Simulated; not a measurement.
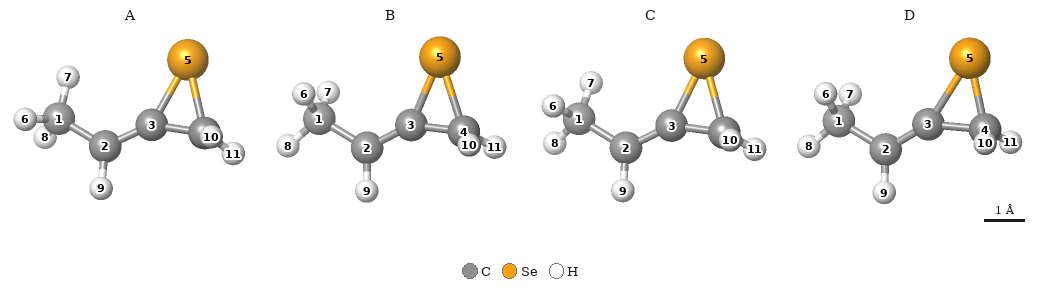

4 geometries from one relaxation of C4H6Se (coarse preliminary run), in shuffled order. The picture is a ball-and-stick view, seen at a tilt.

The start comes from a force field.

The calculation used RKS PBE-D4/def2-SVP. (force threshold 0.03 eV/Å; at most 200 steps)

Q: Order the frames from highest to lowest energy.

A: D, B, C, A. They are steps 0, 3, 9, 16, at +0.913 eV, +0.076 eV, +0.027 eV relative to the last. H6 moves most after the best rigid fit: 0.85 Å. By element the largest moves are H 0.85 Å, Se 0.51 Å, C 0.17 Å. Near-neighbour distances that change, for instance: C4–Se5 1.866 → 2.016 Å, C3–Se5 2.031 → 1.909 Å, C3–C4 1.544 → 1.453 Å, C4–H11 1.035 → 1.105 Å. Among the angles between lasting bonds that change: C2–C3–Se5 152.7° → 141.4°, C4–C3–Se5 61.1° → 72.2°, H10–C4–H11 124.9° → 114.8°. Among other motions, torsion angles change about C1–C2 by about 55°. After 14 accepted moves (16 points after the start) the energy has fallen by 0.913 eV. The largest force component goes from 3.7 to 0.0051 eV/Å. The line search rejected the trial steps at points 7, 11 of the run, counted from 0.

Timing: the run behind this (11 atoms in its input) took 24 s of wall time on 4 threads of Arm Neoverse V1. Command: `dft run in.yaml --threads 4 --pin off --events-out ev --progress --plain --max-ram 10444MiB`. The host was shared, so the time is rough. The program was a development build.
